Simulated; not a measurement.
**Molecular dynamics of SiN$_{3}$H$_{6}$Cl (part 1 of 5)**

System: SiN$_{3}$H$_{6}$Cl.
Method: RKS PBE-D4/STO-3G.

One setting was made poor on purpose. It belongs to a series of runs on one base structure; here: dynamics from the start. Figures and captions count atoms from 1; the log counts them from 0 in places.

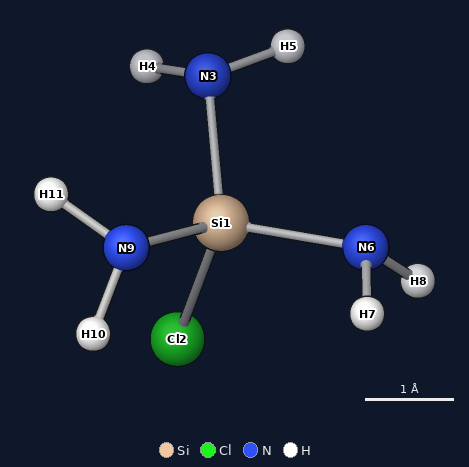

*The structure as given in the input (ball-and-stick view, seen at a tilt; atoms are numbered from 1 in the order of the input).*

Key numbers:

```csv
quantity,value
outcome,finished
mean temperature over the second half,1497 K
trajectory,"150 steps, 75 fs"
ensemble,nvt_nose_hoover
temperature in the input,1500.0 K
time step,0.5 fs
potential energy (last step),−24666.4409 eV
mean-field energy (last step),−24666.1702 eV
largest force (length of the vector) (last step),3.312 eV/Å
hardware,"1 thread of Arm Neoverse V1, 24 GiB of memory available, shared host"
wall time,5.7 min
peak memory,0.095 GiB
```

A deliberately poor setting: thermostat time. So short a trajectory is not equilibrated.

The input:
```yaml
crystal:
  periodic: [false, false, false]
  atoms:
    - { symbol: Si, position_ang: [0.008689, -0.006113, -0.258218] }
    - { symbol: Cl, position_ang: [0.148255, -0.104795, 1.918542] }
    - { symbol: "N", position_ang: [1.611475, -0.137089, -0.981488] }
    - { symbol: H, position_ang: [2.275682, -0.671924, -0.355433] }
    - { symbol: H, position_ang: [2.047327, 0.822531, -1.069632] }
    - { symbol: "N", position_ang: [-0.709468, 1.525744, -0.7567] }
    - { symbol: H, position_ang: [-1.762697, 1.434056, -0.793117] }
    - { symbol: H, position_ang: [-0.536423, 2.28353, -0.038804] }
    - { symbol: "N", position_ang: [-0.993636, -1.324629, -0.866271] }
    - { symbol: H, position_ang: [-1.690535, -1.644507, -0.136962] }
    - { symbol: H, position_ang: [-0.392868, -2.176804, -1.046018] }
basis:
  gaussian: { orbitals: STO-3G }
hamiltonian:
  xc: pbe
  dispersion: d4
md:
  timestep: 0.5
  n_steps: 150
  ensemble: nvt_nose_hoover
  temperature: 1500.0
  initial_velocities: maxwell_boltzmann
  seed: 255741
  nose_hoover: { tau: 1.0, chain_length: 1 }
```

Launched with:
```bash
dft run input.yaml --threads 1 --pin off --max-ram 2048MiB --backend cpu --events-out ev --progress --plain --runs-dir out
```

What the program printed:
```
Engine: dft, aarch64-unknown-linux-gnu
Functional definition: PBE
  parameter kappa = 0.804
  parameter beta = 0.06672455060314922
  exchange = pbe_x(kappa = kappa, mu = beta*pi^2/3)
  correlation = pbe_c(beta = beta)
535 factors; integrals over basis functions are off by at most 1.0e-5 eV
mean field evaluation 1: about -24662.9809 eV, gradient 3.8e1 eV
mean field evaluation 2: about -24655.3248 eV, gradient 6.4e1 eV
mean field evaluation 4: about -24667.9700 eV, gradient 2.4e0 eV
mean field evaluation 8: about -24667.9202 eV, gradient 3.4e-2 eV
mean field -24667.92019635 eV, -906.5293466991 hartree, gradient 3.8e-5 eV, S^2 0.000000; 0 other end points of the search recorded, 0 dependent functions left out
the calculation of the forces begins
reference -24667.92022289 eV, -906.5293476744 hartree; 29, 29 occupied and 10, 10 virtual orbitals, 535 factors
md step     0: t =     0.00 fs  T =  1500.0 K  F+E_penalty+E_count = -24668.19150050 eV  E_kin = 1.745010 eV  conserved = -24666.44649051 eV  (22 SCF iters)
these checks for a lower state are left out or cut short: starts, cluster_reference, orbital_swaps, neighbouring_geometries, increment
535 factors; integrals over basis functions are off by at most 1.1e-5 eV
mean field evaluation 16: about -24667.9545 eV, gradient 1.5e-2 eV
mean field -24667.88060386 eV, -906.5278917017 hartree, gradient 1.5e-5 eV, S^2 0.000000; 0 other end points of the search recorded, 0 dependent functions left out
the calculation of the forces begins
reference -24667.88063045 eV, -906.5278926788 hartree; 29, 29 occupied and 10, 10 virtual orbitals, 535 factors
md step     1: t =     0.50 fs  T =  1468.5 K  F+E_penalty+E_count = -24668.15165328 eV  E_kin = 1.708417 eV  conserved = -24666.44559360 eV  (25 SCF iters, 3 dispersion substeps)
[... from here on the SCF iterations and repeated set-up lines of each step are left out, up to the last step ...]
md step     2: t =     1.00 fs  T =  1400.2 K  F+E_penalty+E_count = -24668.04691191 eV  E_kin = 1.628936 eV  conserved = -24666.44288400 eV  (25 SCF iters, 3 dispersion substeps)
md step     3: t =     1.50 fs  T =  1354.8 K  F+E_penalty+E_count = -24667.91685063 eV  E_kin = 1.576130 eV  conserved = -24666.43958602 eV  (25 SCF iters, 3 dispersion substeps)
md step     4: t =     2.00 fs  T =  1388.6 K  F+E_penalty+E_count = -24667.80736805 eV  E_kin = 1.615470 eV  conserved = -24666.43758314 eV  (25 SCF iters, 3 dispersion substeps)
md step     5: t =     2.50 fs  T =  1519.0 K  F+E_penalty+E_count = -24667.74660652 eV  E_kin = 1.767131 eV  conserved = -24666.43807916 eV  (25 SCF iters, 3 dispersion substeps)
md step     6: t =     3.00 fs  T =  1690.6 K  F+E_penalty+E_count = -24667.72852919 eV  E_kin = 1.966774 eV  conserved = -24666.44038971 eV  (25 SCF iters, 3 dispersion substeps)
md step     7: t =     3.50 fs  T =  1778.1 K  F+E_penalty+E_count = -24667.71815167 eV  E_kin = 2.068590 eV  conserved = -24666.44260077 eV  (26 SCF iters, 3 dispersion substeps)
md step     8: t =     4.00 fs  T =  1691.5 K  F+E_penalty+E_count = -24667.67979042 eV  E_kin = 1.967761 eV  conserved = -24666.44356149 eV  (26 SCF iters, 3 dispersion substeps)
md step     9: t =     4.50 fs  T =  1481.2 K  F+E_penalty+E_count = -24667.60151616 eV  E_kin = 1.723142 eV  conserved = -24666.44345885 eV  (26 SCF iters, 3 dispersion substeps)
md step    10: t =     5.00 fs  T =  1271.9 K  F+E_penalty+E_count = -24667.49201761 eV  E_kin = 1.479654 eV  conserved = -24666.44280781 eV  (26 SCF iters, 3 dispersion substeps)
md step    11: t =     5.50 fs  T =  1149.8 K  F+E_penalty+E_count = -24667.36463573 eV  E_kin = 1.337597 eV  conserved = -24666.44182439 eV  (26 SCF iters, 3 dispersion substeps)
md step    12: t =     6.00 fs  T =  1152.2 K  F+E_penalty+E_count = -24667.22974230 eV  E_kin = 1.340363 eV  conserved = -24666.44050252 eV  (26 SCF iters, 3 dispersion substeps)
md step    13: t =     6.50 fs  T =  1301.0 K  F+E_penalty+E_count = -24667.09664508 eV  E_kin = 1.513532 eV  conserved = -24666.43884811 eV  (26 SCF iters, 3 dispersion substeps)
md step    14: t =     7.00 fs  T =  1600.3 K  F+E_penalty+E_count = -24666.97892607 eV  E_kin = 1.861685 eV  conserved = -24666.43714391 eV  (26 SCF iters, 3 dispersion substeps)
md step    15: t =     7.50 fs  T =  1956.9 K  F+E_penalty+E_count = -24666.89657267 eV  E_kin = 2.276499 eV  conserved = -24666.43622435 eV  (26 SCF iters, 3 dispersion substeps)
md step    16: t =     8.00 fs  T =  2118.0 K  F+E_penalty+E_count = -24666.86440565 eV  E_kin = 2.463921 eV  conserved = -24666.43714363 eV  (26 SCF iters, 3 dispersion substeps)
md step    17: t =     8.50 fs  T =  1913.5 K  F+E_penalty+E_count = -24666.87016568 eV  E_kin = 2.226026 eV  conserved = -24666.43966552 eV  (24 SCF iters, 3 dispersion substeps)
md step    18: t =     9.00 fs  T =  1517.6 K  F+E_penalty+E_count = -24666.87978631 eV  E_kin = 1.765492 eV  conserved = -24666.44203262 eV  (26 SCF iters, 3 dispersion substeps)
md step    19: t =     9.50 fs  T =  1182.0 K  F+E_penalty+E_count = -24666.87003495 eV  E_kin = 1.375035 eV  conserved = -24666.44296890 eV  (26 SCF iters, 3 dispersion substeps)
md step    20: t =    10.00 fs  T =  1002.3 K  F+E_penalty+E_count = -24666.84013347 eV  E_kin = 1.166063 eV  conserved = -24666.44246493 eV  (26 SCF iters, 3 dispersion substeps)
md step    21: t =    10.50 fs  T =   990.0 K  F+E_penalty+E_count = -24666.80192384 eV  E_kin = 1.151674 eV  conserved = -24666.44120185 eV  (26 SCF iters, 3 dispersion substeps)
md step    22: t =    11.00 fs  T =  1161.8 K  F+E_penalty+E_count = -24666.77022302 eV  E_kin = 1.351547 eV  conserved = -24666.44004384 eV  (26 SCF iters, 3 dispersion substeps)
md step    23: t =    11.50 fs  T =  1541.5 K  F+E_penalty+E_count = -24666.75634384 eV  E_kin = 1.793241 eV  conserved = -24666.43970561 eV  (26 SCF iters, 3 dispersion substeps)
md step    24: t =    12.00 fs  T =  2030.7 K  F+E_penalty+E_count = -24666.76041295 eV  E_kin = 2.362369 eV  conserved = -24666.44029857 eV  (26 SCF iters, 3 dispersion substeps)
md step    25: t =    12.50 fs  T =  2259.7 K  F+E_penalty+E_count = -24666.76755636 eV  E_kin = 2.628822 eV  conserved = -24666.44101785 eV  (26 SCF iters, 3 dispersion substeps)
md step    26: t =    13.00 fs  T =  1975.2 K  F+E_penalty+E_count = -24666.76464105 eV  E_kin = 2.297792 eV  conserved = -24666.44103344 eV  (26 SCF iters, 3 dispersion substeps)
md step    27: t =    13.50 fs  T =  1480.9 K  F+E_penalty+E_count = -24666.76025525 eV  E_kin = 1.722783 eV  conserved = -24666.44060544 eV  (27 SCF iters, 3 dispersion substeps)
md step    28: t =    14.00 fs  T =  1123.9 K  F+E_penalty+E_count = -24666.77234125 eV  E_kin = 1.307435 eV  conserved = -24666.44039410 eV  (26 SCF iters, 3 dispersion substeps)
md step    29: t =    14.50 fs  T =   983.4 K  F+E_penalty+E_count = -24666.81077677 eV  E_kin = 1.144031 eV  conserved = -24666.44075012 eV  (26 SCF iters, 3 dispersion substeps)
md step    30: t =    15.00 fs  T =  1040.3 K  F+E_penalty+E_count = -24666.87520432 eV  E_kin = 1.210169 eV  conserved = -24666.44174689 eV  (26 SCF iters, 3 dispersion substeps)
md step    31: t =    15.50 fs  T =  1281.4 K  F+E_penalty+E_count = -24666.95517875 eV  E_kin = 1.490687 eV  conserved = -24666.44321863 eV  (26 SCF iters, 3 dispersion substeps)
md step    32: t =    16.00 fs  T =  1661.2 K  F+E_penalty+E_count = -24667.02655475 eV  E_kin = 1.932515 eV  conserved = -24666.44455530 eV  (26 SCF iters, 3 dispersion substeps)
md step    33: t =    16.50 fs  T =  1987.9 K  F+E_penalty+E_count = -24667.05460946 eV  E_kin = 2.312605 eV  conserved = -24666.44447207 eV  (26 SCF iters, 3 dispersion substeps)
md step    34: t =    17.00 fs  T =  1992.3 K  F+E_penalty+E_count = -24667.02443902 eV  E_kin = 2.317775 eV  conserved = -24666.44191016 eV  (26 SCF iters, 3 dispersion substeps)
md step    35: t =    17.50 fs  T =  1693.8 K  F+E_penalty+E_count = -24666.97476224 eV  E_kin = 1.970450 eV  conserved = -24666.43831834 eV  (25 SCF iters, 3 dispersion substeps)
md step    36: t =    18.00 fs  T =  1372.8 K  F+E_penalty+E_count = -24666.96542684 eV  E_kin = 1.597054 eV  conserved = -24666.43681958 eV  (24 SCF iters, 3 dispersion substeps)
md step    37: t =    18.50 fs  T =  1200.7 K  F+E_penalty+E_count = -24667.01798860 eV  E_kin = 1.396838 eV  conserved = -24666.43842134 eV  (25 SCF iters, 3 dispersion substeps)
md step    38: t =    19.00 fs  T =  1189.3 K  F+E_penalty+E_count = -24667.10907591 eV  E_kin = 1.383506 eV  conserved = -24666.44156192 eV  (25 SCF iters, 3 dispersion substeps)
md step    39: t =    19.50 fs  T =  1295.6 K  F+E_penalty+E_count = -24667.19595476 eV  E_kin = 1.507181 eV  conserved = -24666.44419019 eV  (25 SCF iters, 3 dispersion substeps)
md step    40: t =    20.00 fs  T =  1459.9 K  F+E_penalty+E_count = -24667.23782741 eV  E_kin = 1.698319 eV  conserved = -24666.44515603 eV  (26 SCF iters, 3 dispersion substeps)
md step    41: t =    20.50 fs  T =  1601.5 K  F+E_penalty+E_count = -24667.20867438 eV  E_kin = 1.863091 eV  conserved = -24666.44438859 eV  (26 SCF iters, 3 dispersion substeps)
md step    42: t =    21.00 fs  T =  1642.6 K  F+E_penalty+E_count = -24667.10603378 eV  E_kin = 1.910845 eV  conserved = -24666.44246121 eV  (26 SCF iters, 3 dispersion substeps)
md step    43: t =    21.50 fs  T =  1569.0 K  F+E_penalty+E_count = -24666.95247278 eV  E_kin = 1.825236 eV  conserved = -24666.44008641 eV  (26 SCF iters, 3 dispersion substeps)
md step    44: t =    22.00 fs  T =  1446.8 K  F+E_penalty+E_count = -24666.78488723 eV  E_kin = 1.683172 eV  conserved = -24666.43785256 eV  (26 SCF iters, 3 dispersion substeps)
md step    45: t =    22.50 fs  T =  1363.6 K  F+E_penalty+E_count = -24666.63867715 eV  E_kin = 1.586349 eV  conserved = -24666.43617541 eV  (26 SCF iters, 3 dispersion substeps)
md step    46: t =    23.00 fs  T =  1375.9 K  F+E_penalty+E_count = -24666.53850582 eV  E_kin = 1.600681 eV  conserved = -24666.43532972 eV  (26 SCF iters, 3 dispersion substeps)
md step    47: t =    23.50 fs  T =  1496.1 K  F+E_penalty+E_count = -24666.49632844 eV  E_kin = 1.740505 eV  conserved = -24666.43548812 eV  (26 SCF iters, 3 dispersion substeps)
md step    48: t =    24.00 fs  T =  1677.8 K  F+E_penalty+E_count = -24666.50979793 eV  E_kin = 1.951825 eV  conserved = -24666.43671950 eV  (26 SCF iters, 3 dispersion substeps)
md step    49: t =    24.50 fs  T =  1804.1 K  F+E_penalty+E_count = -24666.55844783 eV  E_kin = 2.098733 eV  conserved = -24666.43890857 eV  (26 SCF iters, 3 dispersion substeps)
md step    50: t =    25.00 fs  T =  1758.9 K  F+E_penalty+E_count = -24666.60540460 eV  E_kin = 2.046145 eV  conserved = -24666.44155833 eV  (27 SCF iters, 3 dispersion substeps)
md step    51: t =    25.50 fs  T =  1552.9 K  F+E_penalty+E_count = -24666.61372545 eV  E_kin = 1.806597 eV  conserved = -24666.44369226 eV  (27 SCF iters, 3 dispersion substeps)
md step    52: t =    26.00 fs  T =  1307.1 K  F+E_penalty+E_count = -24666.56678472 eV  E_kin = 1.520551 eV  conserved = -24666.44426373 eV  (26 SCF iters, 3 dispersion substeps)
md step    53: t =    26.50 fs  T =  1129.0 K  F+E_penalty+E_count = -24666.47353086 eV  E_kin = 1.313420 eV  conserved = -24666.44287328 eV  (27 SCF iters, 3 dispersion substeps)
md step    54: t =    27.00 fs  T =  1076.2 K  F+E_penalty+E_count = -24666.36023418 eV  E_kin = 1.251962 eV  conserved = -24666.44015594 eV  (26 SCF iters, 3 dispersion substeps)
md step    55: t =    27.50 fs  T =  1190.0 K  F+E_penalty+E_count = -24666.25970759 eV  E_kin = 1.384377 eV  conserved = -24666.43760878 eV  (25 SCF iters, 3 dispersion substeps)
md step    56: t =    28.00 fs  T =  1504.4 K  F+E_penalty+E_count = -24666.19916840 eV  E_kin = 1.750173 eV  conserved = -24666.43681681 eV  (26 SCF iters, 3 dispersion substeps)
md step    57: t =    28.50 fs  T =  1948.0 K  F+E_penalty+E_count = -24666.18312568 eV  E_kin = 2.266180 eV  conserved = -24666.43812804 eV  (26 SCF iters, 3 dispersion substeps)
md step    58: t =    29.00 fs  T =  2200.0 K  F+E_penalty+E_count = -24666.18224401 eV  E_kin = 2.559340 eV  conserved = -24666.43999053 eV  (26 SCF iters, 3 dispersion substeps)
md step    59: t =    29.50 fs  T =  1978.9 K  F+E_penalty+E_count = -24666.15880911 eV  E_kin = 2.302104 eV  conserved = -24666.44073775 eV  (26 SCF iters, 3 dispersion substeps)
md step    60: t =    30.00 fs  T =  1506.2 K  F+E_penalty+E_count = -24666.10865440 eV  E_kin = 1.752190 eV  conserved = -24666.44048714 eV  (26 SCF iters, 3 dispersion substeps)
md step    61: t =    30.50 fs  T =  1126.9 K  F+E_penalty+E_count = -24666.05267027 eV  E_kin = 1.310918 eV  conserved = -24666.44001999 eV  (27 SCF iters, 3 dispersion substeps)
md step    62: t =    31.00 fs  T =   948.1 K  F+E_penalty+E_count = -24666.00732516 eV  E_kin = 1.103008 eV  conserved = -24666.43966722 eV  (27 SCF iters, 3 dispersion substeps)
md step    63: t =    31.50 fs  T =   964.9 K  F+E_penalty+E_count = -24665.97842711 eV  E_kin = 1.122517 eV  conserved = -24666.43941430 eV  (28 SCF iters, 3 dispersion substeps)
md step    64: t =    32.00 fs  T =  1186.1 K  F+E_penalty+E_count = -24665.96594761 eV  E_kin = 1.379815 eV  conserved = -24666.43915474 eV  (28 SCF iters, 3 dispersion substeps)
md step    65: t =    32.50 fs  T =  1625.7 K  F+E_penalty+E_count = -24665.96675377 eV  E_kin = 1.891248 eV  conserved = -24666.43881823 eV  (27 SCF iters, 3 dispersion substeps)
md step    66: t =    33.00 fs  T =  2137.4 K  F+E_penalty+E_count = -24665.97429782 eV  E_kin = 2.486511 eV  conserved = -24666.43845136 eV  (27 SCF iters, 3 dispersion substeps)
md step    67: t =    33.50 fs  T =  2293.1 K  F+E_penalty+E_count = -24665.98058144 eV  E_kin = 2.667623 eV  conserved = -24666.43822465 eV  (26 SCF iters, 3 dispersion substeps)
md step    68: t =    34.00 fs  T =  1917.5 K  F+E_penalty+E_count = -24665.98491792 eV  E_kin = 2.230658 eV  conserved = -24666.43822015 eV  (26 SCF iters, 3 dispersion substeps)
md step    69: t =    34.50 fs  T =  1405.8 K  F+E_penalty+E_count = -24665.99671702 eV  E_kin = 1.635461 eV  conserved = -24666.43839436 eV  (27 SCF iters, 3 dispersion substeps)
md step    70: t =    35.00 fs  T =  1072.6 K  F+E_penalty+E_count = -24666.02546762 eV  E_kin = 1.247753 eV  conserved = -24666.43875283 eV  (27 SCF iters, 3 dispersion substeps)
md step    71: t =    35.50 fs  T =   958.5 K  F+E_penalty+E_count = -24666.07487838 eV  E_kin = 1.115057 eV  conserved = -24666.43934379 eV  (27 SCF iters, 3 dispersion substeps)
md step    72: t =    36.00 fs  T =  1038.0 K  F+E_penalty+E_count = -24666.14334159 eV  E_kin = 1.207595 eV  conserved = -24666.44020322 eV  (27 SCF iters, 3 dispersion substeps)
md step    73: t =    36.50 fs  T =  1303.2 K  F+E_penalty+E_count = -24666.22251140 eV  E_kin = 1.516117 eV  conserved = -24666.44128416 eV  (28 SCF iters, 3 dispersion substeps)
md step    74: t =    37.00 fs  T =  1707.7 K  F+E_penalty+E_count = -24666.29214379 eV  E_kin = 1.986690 eV  conserved = -24666.44226187 eV  (24 SCF iters, 3 dispersion substeps)
md step    75: t =    37.50 fs  T =  2038.3 K  F+E_penalty+E_count = -24666.32073789 eV  E_kin = 2.371212 eV  conserved = -24666.44224683 eV  (26 SCF iters, 3 dispersion substeps)
md step    76: t =    38.00 fs  T =  2007.5 K  F+E_penalty+E_count = -24666.29221577 eV  E_kin = 2.335431 eV  conserved = -24666.44029773 eV  (25 SCF iters, 3 dispersion substeps)
md step    77: t =    38.50 fs  T =  1665.0 K  F+E_penalty+E_count = -24666.23924533 eV  E_kin = 1.936945 eV  conserved = -24666.43730362 eV  (25 SCF iters, 3 dispersion substeps)
md step    78: t =    39.00 fs  T =  1321.4 K  F+E_penalty+E_count = -24666.21752936 eV  E_kin = 1.537263 eV  conserved = -24666.43570687 eV  (26 SCF iters, 3 dispersion substeps)
md step    79: t =    39.50 fs  T =  1147.7 K  F+E_penalty+E_count = -24666.25325064 eV  E_kin = 1.335143 eV  conserved = -24666.43667386 eV  (25 SCF iters, 3 dispersion substeps)
md step    80: t =    40.00 fs  T =  1153.1 K  F+E_penalty+E_count = -24666.33287933 eV  E_kin = 1.341402 eV  conserved = -24666.43940067 eV  (26 SCF iters, 3 dispersion substeps)
md step    81: t =    40.50 fs  T =  1296.8 K  F+E_penalty+E_count = -24666.41920419 eV  E_kin = 1.508612 eV  conserved = -24666.44218826 eV  (26 SCF iters, 3 dispersion substeps)
md step    82: t =    41.00 fs  T =  1511.9 K  F+E_penalty+E_count = -24666.46781341 eV  E_kin = 1.758805 eV  conserved = -24666.44344062 eV  (26 SCF iters, 3 dispersion substeps)
md step    83: t =    41.50 fs  T =  1688.7 K  F+E_penalty+E_count = -24666.44523538 eV  E_kin = 1.964533 eV  conserved = -24666.44244993 eV  (26 SCF iters, 3 dispersion substeps)
md step    84: t =    42.00 fs  T =  1718.8 K  F+E_penalty+E_count = -24666.34926495 eV  E_kin = 1.999510 eV  conserved = -24666.43983031 eV  (28 SCF iters, 3 dispersion substeps)
md step    85: t =    42.50 fs  T =  1598.8 K  F+E_penalty+E_count = -24666.21330688 eV  E_kin = 1.860001 eV  conserved = -24666.43695726 eV  (28 SCF iters, 3 dispersion substeps)
md step    86: t =    43.00 fs  T =  1435.4 K  F+E_penalty+E_count = -24666.08377745 eV  E_kin = 1.669865 eV  conserved = -24666.43488150 eV  (27 SCF iters, 3 dispersion substeps)
md step    87: t =    43.50 fs  T =  1336.6 K  F+E_penalty+E_count = -24665.99460646 eV  E_kin = 1.554871 eV  conserved = -24666.43388364 eV  (28 SCF iters, 3 dispersion substeps)
md step    88: t =    44.00 fs  T =  1353.5 K  F+E_penalty+E_count = -24665.96093080 eV  E_kin = 1.574523 eV  conserved = -24666.43379673 eV  (27 SCF iters, 3 dispersion substeps)
md step    89: t =    44.50 fs  T =  1485.3 K  F+E_penalty+E_count = -24665.98435532 eV  E_kin = 1.727908 eV  conserved = -24666.43438625 eV  (27 SCF iters, 3 dispersion substeps)
```
